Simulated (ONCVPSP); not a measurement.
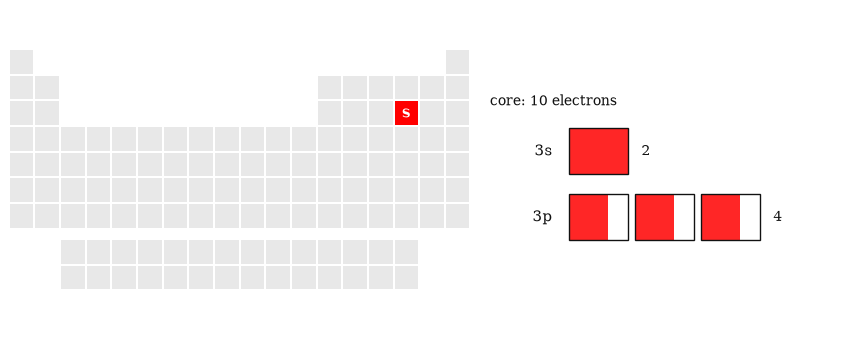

*Left, the place of sulfur in the periodic table; right, the valence shells of the reference configuration: a box for each of the 2l + 1 orbitals, shaded by the share of the shell that is filled, with the electron count at the right. The shells are those of the unaltered input.*

**Pseudopotential generation, with input and output: S**

- system: sulfur (S, Z = 16), core [Ne], reference valence 3s2 3p4, valence charge 6. (This line and the method describe the unaltered input from which the odd one was made.)
- method: ONCV potential, PBE, scalar-relativistic, made with ONCVPSP 4.0.1

## The input
```
# ATOM AND REFERENCE CONFIGURATION
# atsym  z   nc   nv     iexc    psfile
  S 16.00    3    2        4      upf
#
#   n    l    f
    1    0    2.00
    2    0    2.00
    2    1    6.00
    3    0    2.00
    3    1    4.00
#
# PSEUDOPOTENTIAL AND OPTIMIZATION
# lmax
    1
#
#   l,   rc,      ep,       ncon, nbas, qcut
    0    0.10    0.00    4    8    7.20
    1    1.30    0.00    5    9    6.20
#
# LOCAL POTENTIAL
# lloc, lpopt,  rc(5),   dvloc0
    4    1    0.70    0.00
#
# VANDERBILT-KLEINMAN-BYLANDER PROJECTORs
# l, nproj, debl
    0    2    0.90
    1    2    1.70
#
# MODEL CORE CHARGE
# icmod, fcfact, rcfact
    3    3.25    1.20
#
# LOG DERIVATIVE ANALYSIS
# epsh1, epsh2, depsh
   -2.00    5.00    0.02
#
# OUTPUT GRID
# rlmax, drl
    6.00    0.01
#
# TEST CONFIGURATIONS
# ncnf
    4
# nvcnf
#   n    l    f
    2
    3    0    2.00
    3    1    3.00
#
    2
    3    0    2.00
    3    1    2.00
#
    2
    3    0    2.00
    3    1    1.00
#
    2
    3    0    2.00
    3    1    3.50
#
```

Hardware: 1 CPU thread, shared host.

Launched with:
```bash
oncvpsp.x < S.dat > S.out
```

## Output (extracts)
```
ONCVPSP  (Optimized Norm-Conservinng Vanderbilt PSeudopotential)
scalar-relativistic version 4.0.1

ONCVPSP  (Optimized Norm-Conservinng Vanderbilt PSeudopotential)
scalar-relativistic version 4.0.1 03/01/2019

While it is not required under the terms of the GNU GPL, it is
suggested that you cite D. R. Hamann, Phys. Rev. B 88, 085117 (2013)
in any publication utilizing these pseudopotentials.

test_data: rc < rc(lloc) for l = 0.  Not allowed.
ERROR: test_data found   1 ERROR; stopping
```

## What the run reported

- outcome: refused by the program

## Diagnosis

This input holds a deliberate fault: rc of l = 0 set to 0.10 bohr. The generator stopped with the message “test_data: rc < rc(lloc) for l = 0. Not allowed.”. In words: the input breaks a rule of the program: no channel may have a smaller radius than the local channel.

Run time: the ONCVPSP run behind this lasted 0.01 s of wall time on one thread (processor not recorded).
